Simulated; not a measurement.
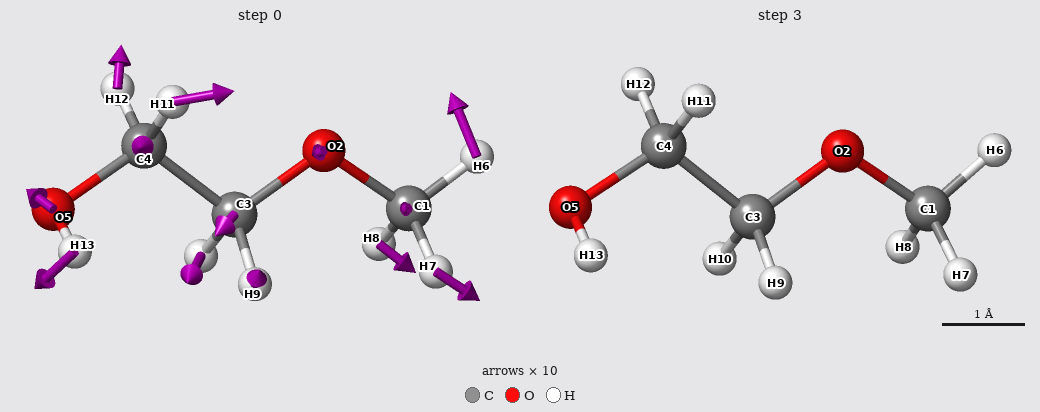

The structure of C3H8O2 (coarse preliminary run) before (left) and after (right) a relaxation, at one scale. The purple arrows give the displacements, magnified 10 times.

A ball-and-stick model, seen at a tilt.

The start comes from a force field.

The calculation used RKS PBE-D4/def2-SVP. Settings: force threshold 0.03 eV/Å; at most 200 steps.

Q: Summarise the run.

A: Over 3 geometry steps the energy falls by 0.246 eV. The largest force component goes from 2.7 to 0.028 eV/Å. The largest move after the best rigid fit is that of H6, 0.087 Å. Largest moves by element: H 0.087 Å, O 0.053 Å, C 0.045 Å. Some distances before and after: C4–H12 1.042 → 1.111 Å, C1–H7 1.079 → 1.119 Å, C1–H6 1.073 → 1.108 Å, C3–H10 1.152 → 1.120 Å. Bond angles that change, for instance: O5–C4–H11 106.8° → 113.2°, O2–C1–H6 111.4° → 107.8°, O2–C1–H7 109.0° → 112.2°.

Timing: a run of the calculation behind this (13 atoms in its input) took 5.5 s of wall time on 4 threads of Arm Neoverse V1. The host was shared, so the time is rough. The program was a development build.
